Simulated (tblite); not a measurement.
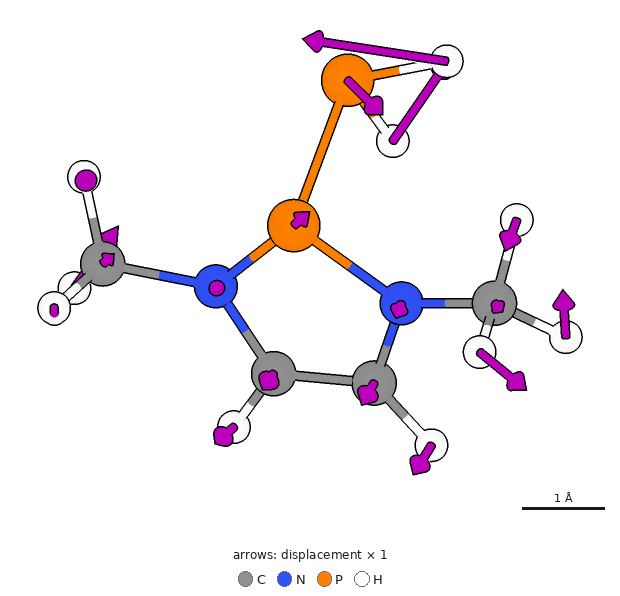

A relaxation of C₄H₁₀N₂P₂. The starting structure is drawn; purple arrows show the displacements, at their true length. The two geometries are superimposed by the best rigid fit.

Style: ball-and-stick. Shown at a tilt.

These are results of GFN2-xTB geometry optimisation, gas phase in tblite 0.8.0, not measurements. 

### Which element moves most?

Hydrogen: up to 2.14 Å, against 0.88 Å for phosphorus.

### What did the optimiser do to the structure, and how much energy did it gain?

An H atom moves most after the best rigid fit: 2.14 Å. Largest moves by element: H 2.14 Å, P 0.88 Å, C 0.47 Å, N 0.28 Å. Among the contacts that change: N–P 1.652 → 1.698 Å, H–P 1.413 → 1.390 Å, C–H 1.110 → 1.091 Å, C–N 1.378 → 1.397 Å. Among the angles between lasting bonds that change: P–P–H 97.5° → 89.4°, N–P–N 96.4° → 89.1°, P–P–H 96.4° → 89.4°. Groups turn about P–P by about 125°. After 198 geometry steps the energy has fallen by 48.5 kJ/mol.
